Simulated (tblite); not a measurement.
**CH3AlO2 (SMILES O=C[O][AlH2]): levels of theory compared**

Wanted: a comparison of 3 runs (GFN1-xTB, IPEA1-xTB, GFN2-xTB) of CH3AlO2. 

The results are computed with tblite 0.8.0.

13 further runs of the same task are left out: 13 set aside as unsound or not needed.

### 1 The structure to begin with

CH3AlO2 has 7 atoms, charge 0, and is taken as a singlet. As SMILES, `O=C[O][AlH2]`. The Al4–H7 distance was set to 2.753 Å, away from the relaxed value. At this shape a bond of the SMILES string is far longer than usual.

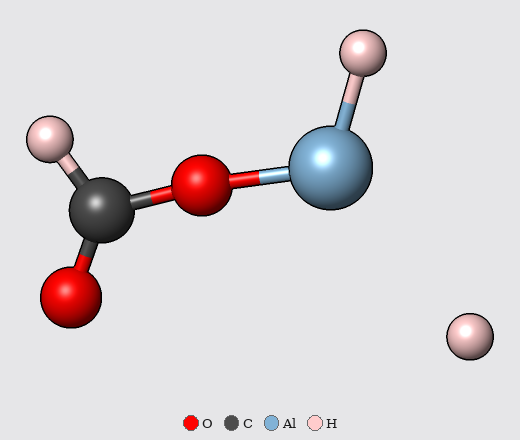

The structure, seen from a chosen angle (oxygen red, carbon dark grey, aluminium light blue, hydrogen pink).

### 2 Energy and forces at GFN1-xTB (run 1)

xtb_job.py

```python
import json
import numpy as np
from ase import Atoms
from ase.units import Bohr
from tblite.ase import TBLite
from ase.units import kcal, mol as mol_
from ase.units import Debye

atoms = Atoms(["O", "C", "O", "Al", "H", "H", "H"], positions=Bohr * np.array([
    [3.367399, -3.505625, 1.710015],
    [3.719758, -1.320667, 2.082121],
    [2.194994, 0.525860, 1.324341],
    [0.078766, 2.608546, 0.242699],
    [5.378673, -0.578496, 3.114913],
    [0.687484, 5.372875, 0.812735],
    [-4.150046, 1.051009, -2.356224],
]))
start = atoms.get_positions()

atoms.calc = TBLite(method="GFN1-xTB", accuracy=0.1, spin_polarization=1.0)
print(f"E: {atoms.get_potential_energy() / (kcal / mol_):.6f} kcal/mol")
print(f"Dipole: {np.linalg.norm(atoms.get_dipole_moment()) / Debye:.4f} D")
print("Charges:", np.round(atoms.get_charges(), 4))
print("Forces (eV/angstrom):")
for a, F in zip(atoms, atoms.get_forces()):
    print(f"{a.symbol:<2} {F[0]:11.6f} {F[1]:11.6f} {F[2]:11.6f}")
json.dump(dict(energy=atoms.get_potential_energy(), forces=atoms.get_forces().tolist(), dipole=atoms.get_dipole_moment().tolist(), charges=atoms.get_charges().tolist(),
               symbols=atoms.get_chemical_symbols(), start=start.tolist(), final=atoms.positions.tolist()), open("results.json", "w"))
```

Command:

```console
$ python xtb_job.py
```

The program printed:

```text
------------------------------------------------------------
  cycle        total energy    energy error   density error
------------------------------------------------------------
      1     -13.96153687185  -1.4054554E+01   4.7067528E-01
      2     -14.34905890768  -3.8752204E-01   2.0624141E-01
      3     -14.35622730164  -7.1683940E-03   1.4205228E-01
      4     -14.37558831727  -1.9361016E-02   6.7810529E-02
      5     -14.38465842303  -9.0701058E-03   1.0601598E-02
      6     -14.38485695823  -1.9853519E-04   2.0087826E-03
      7     -14.38486428669  -7.3284635E-06   7.0127539E-04
      8     -14.38486477652  -4.8982943E-07   3.9485187E-04
      9     -14.38486502766  -2.5114314E-07   1.8556624E-04
     10     -14.38486514946  -1.2179395E-07   4.6279056E-06
     11     -14.38486514951  -5.0158988E-11   2.9991028E-06
     12     -14.38486514954  -3.0556890E-11   2.1541895E-07
------------------------------------------------------------

 total:                                   0.052 sec
E: -9026.639162 kcal/mol
Dipole: 5.4951 D
Charges: [-0.4889  0.5972 -0.4592  0.4842  0.0263 -0.033  -0.1266]
Forces (eV/angstrom):
O    -0.115002   -0.492528   -0.105491
C     0.077185    0.122468    0.056051
O     0.478132    0.093544    0.288176
Al   -2.158189   -0.384921   -1.295523
H     0.168228   -0.021376    0.096186
H    -0.039557    0.053743   -0.019381
H     1.589202    0.629070    0.979982
```

It took 1 s on 1 thread of Intel Xeon at 2.70GHz, shared host.

### 3 Energy and gradient at IPEA1-xTB (run 2)

script.py

```python
import json
import numpy as np
from ase import Atoms
from ase.units import Bohr
from tblite.ase import TBLite
from ase.units import kJ, mol as mol_
from ase.units import Debye

molecule = Atoms(["O", "C", "O", "Al", "H", "H", "H"], positions=Bohr * np.array([
    [3.367399, -3.505625, 1.710015],
    [3.719758, -1.320667, 2.082121],
    [2.194994, 0.525860, 1.324341],
    [0.078766, 2.608546, 0.242699],
    [5.378673, -0.578496, 3.114913],
    [0.687484, 5.372875, 0.812735],
    [-4.150046, 1.051009, -2.356224],
]))
start = molecule.get_positions()

molecule.calc = TBLite(method="IPEA1-xTB", charge=0, accuracy=0.1, spin_polarization=1.0)
print(f"Energy: {molecule.get_potential_energy() / (kJ / mol_):.6f} kJ/mol")
print(f"Dipole: {np.linalg.norm(molecule.get_dipole_moment()) / Debye:.4f} D")
for a, q in zip(molecule, molecule.get_charges()):
    print(f"{a.symbol}{a.index + 1} {q:+.4f}")
print("Forces (eV/angstrom):")
for a, F in zip(molecule, molecule.get_forces()):
    print(f"{a.symbol:<2} {F[0]:11.6f} {F[1]:11.6f} {F[2]:11.6f}")
json.dump(dict(energy=molecule.get_potential_energy(), forces=molecule.get_forces().tolist(), dipole=molecule.get_dipole_moment().tolist(), charges=molecule.get_charges().tolist(),
               symbols=molecule.get_chemical_symbols(), start=start.tolist(), final=molecule.positions.tolist()), open("results.json", "w"))
```

Command:

```console
$ python script.py
```

The program printed:

```text
------------------------------------------------------------
  cycle        total energy    energy error   density error
------------------------------------------------------------
      1     -14.30047911118  -1.4413684E+01   3.6043841E-01
      2     -14.53639287146  -2.3591376E-01   2.4476779E-01
      3     -14.72658410265  -1.9019123E-01   1.3850808E-01
      4     -14.78124705467  -5.4662952E-02   4.6561394E-02
      5     -14.79369033222  -1.2443278E-02   1.1298084E-02
      6     -14.79482727099  -1.1369388E-03   3.3010628E-03
      7     -14.79491738241  -9.0111425E-05   8.6281951E-04
      8     -14.79491565659   1.7258235E-06   6.9362376E-04
      9     -14.79491854251  -2.8859246E-06   1.1340982E-04
     10     -14.79491856292  -2.0407350E-08   5.1127772E-05
     11     -14.79491858494  -2.2014513E-08   3.5672854E-06
     12     -14.79491858506  -1.1993428E-10   6.3976240E-07
------------------------------------------------------------

 total:                                   0.029 sec
Energy: -38844.053400 kJ/mol
Dipole: 5.5561 D
O1 -0.2868
C2 +0.2387
O3 -0.2746
Al4 +0.3463
H5 +0.1071
H6 -0.0210
H7 -0.1097
Forces (eV/angstrom):
O    -0.132854   -0.589084   -0.123533
C    -0.325132    0.870755   -0.123415
O     0.228471    0.083798    0.142302
Al   -1.149379   -0.430378   -0.706707
H    -0.006081   -0.050749   -0.008806
H    -0.430455   -0.627711   -0.301277
H     1.815430    0.743369    1.121437
```

It took 1.2 s on 1 thread of Intel Xeon at 2.70GHz, shared host.

### 4 Energy and gradient at GFN2-xTB (run 3)

input.xyz

```xyz
7

O      1.781951    -1.855097     0.904901
C      1.968411    -0.698867     1.101811
O      1.161541     0.278273     0.700811
Al     0.041681     1.380383     0.128431
H      2.846271    -0.306127     1.648341
H      0.363801     2.843203     0.430081
H     -2.196110     0.556170    -1.246860
```

script.py

```python
"""GFN2-xTB energy and gradient"""
import json
import numpy as np
from tblite.interface import Calculator
from tblite.interface import symbols_to_numbers

symbols = list(map(str, np.loadtxt("input.xyz", skiprows=2, usecols=0, dtype=str, ndmin=1)))
numbers = np.array(symbols_to_numbers(symbols))
positions = np.loadtxt("input.xyz", skiprows=2, usecols=(1, 2, 3), ndmin=2) / 0.52917721

calc = Calculator("GFN2-xTB", numbers, positions, charge=0, uhf=0)
calc.set("verbosity", 0)
calc.set("accuracy", 0.1)
sp = calc.singlepoint()

print(f"total energy: {sp.get('energy') * 2625.4996:.8f} kJ/mol")
eps = np.atleast_2d(sp.get("orbital-energies")) * 27.211386
occ = np.atleast_2d(sp.get("orbital-occupations"))
filled = occ.sum(axis=0) if eps.shape[0] == 1 else occ[0]
homo = np.nonzero(filled > 0.5)[0].max()
print(f"HOMO {eps[0, homo]:.4f} eV")
if homo + 1 < eps.shape[1]:
    print(f"LUMO {eps[0, homo + 1]:.4f} eV, gap {eps[0, homo + 1] - eps[0, homo]:.4f} eV")
mu = sp.get("dipole") * 2.541746
print(f"dipole: {np.linalg.norm(mu):.4f} D, components " + " ".join(f"{c:.4f}" for c in mu))
q = sp.get("charges")
g = sp.get("gradient")
print("atom     charge      dE/dx        dE/dy        dE/dz   (Eh/bohr)")
for i, s in enumerate(symbols):
    print(f"{s:<2}{i + 1:<3} {q[i]:9.4f} {g[i, 0]:12.7f} {g[i, 1]:12.7f} {g[i, 2]:12.7f}")
print(f"gradient norm {np.linalg.norm(g):.6f} Eh/bohr")
out = {k: np.asarray(sp.get(k)).tolist() for k in ("energy", "gradient", "charges", "dipole", "orbital-energies", "orbital-occupations")}
out.update(symbols=symbols, positions=(positions * 0.529177210903).tolist())
json.dump(out, open("results.json", "w"))
```

Command:

```console
$ python script.py
```

The program printed:

```text
total energy: -33733.95604929 kJ/mol
HOMO -10.2373 eV
LUMO -8.4376 eV, gap 1.7997 eV
dipole: 4.1260 D, components 1.7433 3.5103 1.2895
atom     charge      dE/dx        dE/dy        dE/dz   (Eh/bohr)
O 1     -0.3163   -0.0002031   -0.0016669   -0.0002302
C 2      0.3499   -0.0003787    0.0035507    0.0000244
O 3     -0.2782    0.0012901   -0.0009348    0.0006541
Al4      0.4401    0.0309695    0.0144861    0.0192831
H 5      0.0406   -0.0000588   -0.0003209   -0.0000384
H 6     -0.0534    0.0019507   -0.0020204    0.0009919
H 7     -0.1827   -0.0335697   -0.0130938   -0.0206849
gradient norm 0.057399 Eh/bohr
```

Wall time 0.5 s (1 thread of Intel Xeon at 2.70GHz, shared host).

### 5 All runs side by side

```csv
run,level,spin polarization,energy (Eh),dipole moment (D),largest force (eV/Å),wall time
1,GFN1-xTB,1,-14.384865,5.50,2.546,1 s
2,IPEA1-xTB,1,-14.794918,5.56,2.260,1.2 s
3,GFN2-xTB,–,-12.848585,4.13,2.136,0.5 s
```

### 6 Summary of results

| quantity | value |
| --- | --- |
| run 3: total energy | -12.84859 Eh |
| run 3: dipole moment | 4.13 D |
| run 3: HOMO energy | -10.24 eV |
| run 3: LUMO energy | -8.44 eV |
| run 3: HOMO–LUMO gap | 1.80 eV |
| run 3: largest force on an atom | 2.136 eV/Å |

The dipole moment (its size) runs from 4.13 D (GFN2-xTB) to 5.56 D (IPEA1-xTB). Force-field and semi-empirical energies have zeros of their own, so their totals don't compare. All runs together took 2.7 s, the longest 1.2 s.
